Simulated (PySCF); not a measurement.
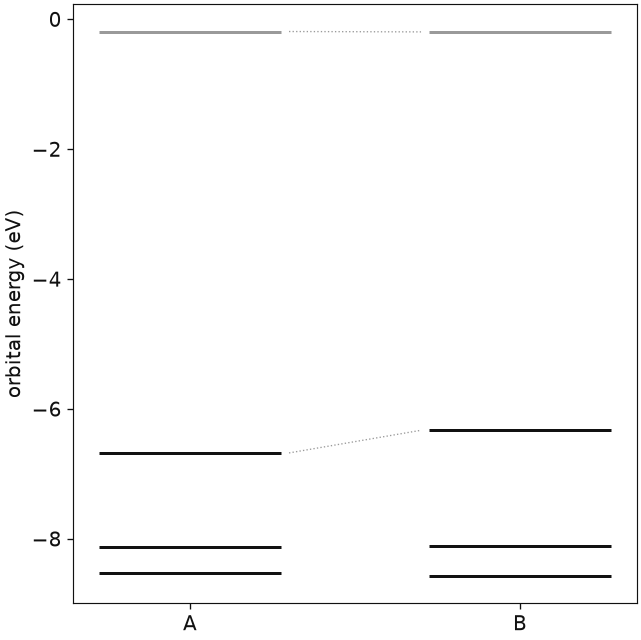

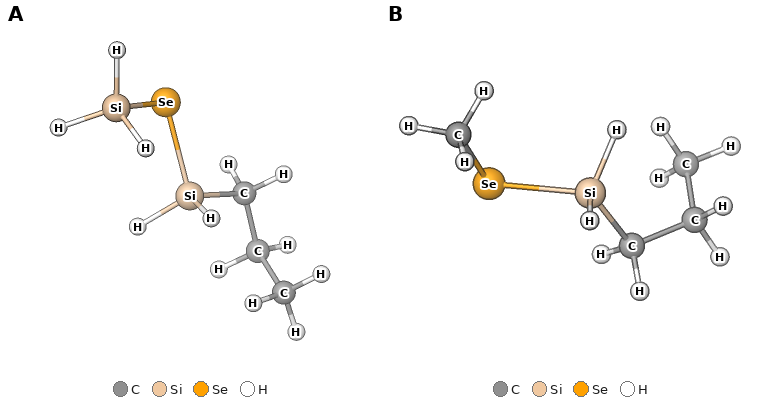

Related molecules: A is C₃H₁₂SeSi₂, SMILES CCC[SiH2][Se][SiH3]; B is C₄H₁₂SeSi, SMILES CCC[SiH2][Se]C. Frontier orbital energies, PBE0/def2-SVPD in PySCF 2.14.0, at a GFN2-xTB geometry (no frequency check); drawn are at most three filled levels and, in grey, the LUMO with any level within 0.03 eV of it; dotted lines join the HOMOs and the LUMOs.

Q: What does the change do to the frontier levels?

A: From A to B the HOMO rises by 0.35 eV and the LUMO hardly moves, so the separation goes from 6.49 to 6.13 eV.

Limits of at least one run: one conformer of a flexible molecule; spin-orbit coupling is left out, and with Se it can shift these levels and split any degenerate set; the tight-binding geometry is rougher than a DFT one and adds to the error.

Of two timed runs behind this (TDDFT PBE0/def2-SVPD; inputs of 18 atoms), the shorter took 98 s of wall time and the longer 2 min, on one thread of Arm Neoverse N1. The hosts were shared with other jobs, which can slow a run.
